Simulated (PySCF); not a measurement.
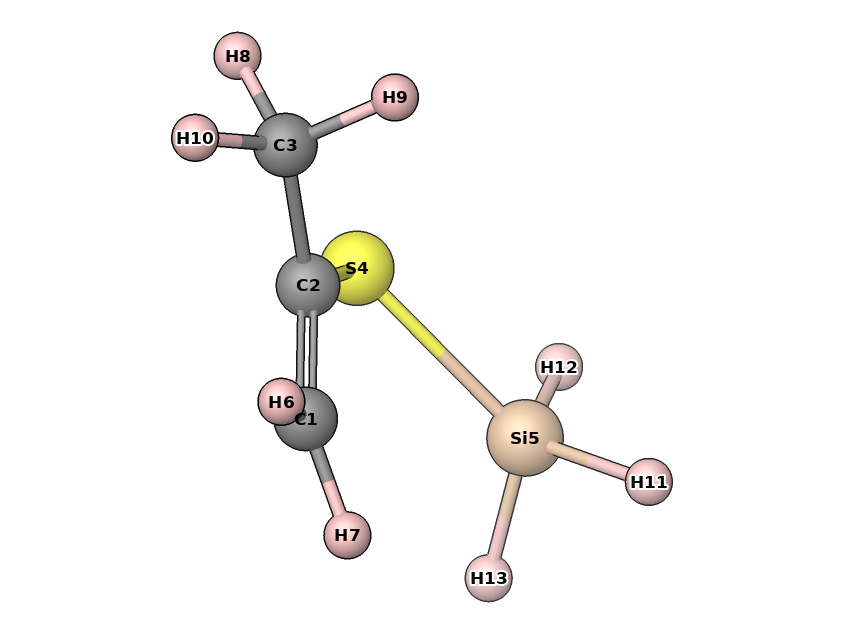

S4 lies behind C2. The molecule seen a little off the C2–S4 bond, C2 in front. Atoms fade into the background with distance from the viewer. Geometry: a frame of a GFN2-xTB molecular-dynamics simulation, not a minimum.

> What is the torsion angle C3–C2–S4–Si5? The sign is positive where the front bond must turn clockwise to cover the back bond.

139°, anticlinal.

Run time: the PBE0/pcSseg-1 NMR shielding run behind this (13 atoms in its input) took 30 s (wall time) on one thread (processor not recorded).
